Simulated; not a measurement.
```xyz
9
charge 0, multiplicity 1
C    -0.3080   -1.3615    1.2552
C    -0.6635    0.3444   -0.6814
C    -0.5177   -0.5213    0.2830
Al    0.8377    1.5011   -1.0715
H     2.1530    1.3365   -0.2061
H     0.7232    2.5758   -2.2336
H    -1.6140    0.3714   -1.2129
H     0.0992   -2.3478    1.0630
H    -0.5458   -1.1004    2.2803
```

Work out the structure from the coordinates.

It has 9 atoms: 3 carbon, 5 hydrogen and 1 aluminium (C₃H₅Al). This geometry has Cs symmetry. Coordination: 2 C trigonal planar; 1 C linear; 1 Al trigonal planar.

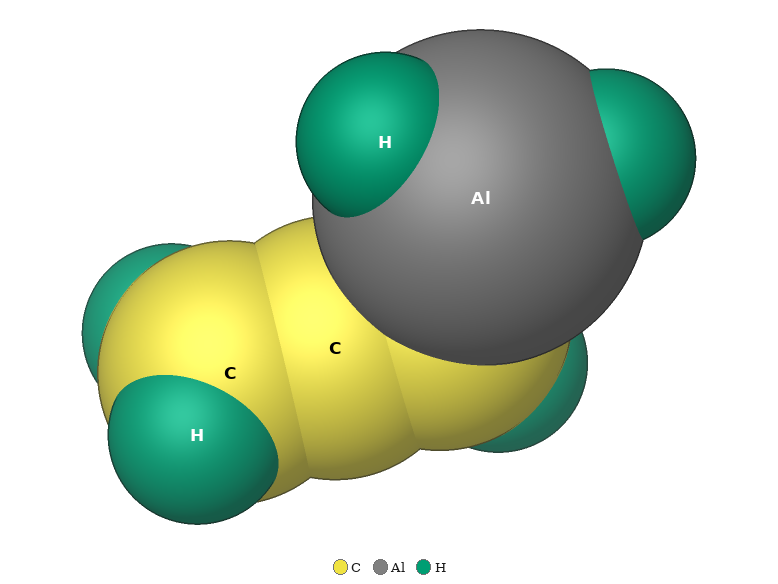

Source: calculation with the program.

Cost: a run of the B3LYP-D4/def2-TZVPP calculation behind this (9 atoms in its input) needed 2.6 s of wall time on 2 threads of Arm Neoverse V1. The host was shared with other jobs. The program was a development build.
